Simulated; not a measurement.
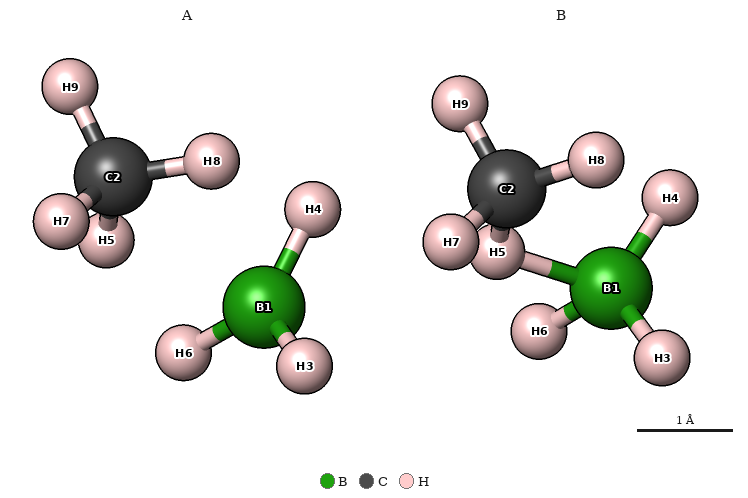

Two geometries of CH7B (started from a transition state, displaced along its imaginary mode), drawn at one scale. One is the start of a relaxation, the other its converged end. The picture is a ball-and-stick view, seen from a free direction.

Theory: RKS PBE0-D4/def2-TZVP. (force threshold 0.005 eV/Å; at most 200 steps)

> Which one is relaxed?

Structure A is the relaxed one. The energy falls by 0.542 eV in 11 accepted moves (13 points after the start). The largest force component goes from 3.4 to 0.002 eV/Å. The line search rejected the trial steps at points 3, 12 of the run, counted from 0. The forces were under the threshold at step 11 (counted from 0), but the run went on from there. The atom that moves furthest after the best rigid fit is B1 (0.42 Å). Largest moves by element: B 0.42 Å, H 0.41 Å, C 0.29 Å. Some distances before and after: B1–C2 1.999 → 2.698 Å, B1–H5 1.337 → 1.984 Å, B1–H6 1.095 → 1.196 Å, B1–H3 1.236 → 1.194 Å. Bonds break: B1–H5 (1.34 → 1.98 Å). Among the angles between lasting bonds that change: H5–C2–H8 126.9° → 111.9°, H5–C2–H7 99.3° → 107.4°, H5–C2–H9 100.9° → 107.4°. The run took of the order of 30 core-seconds on a shared host.
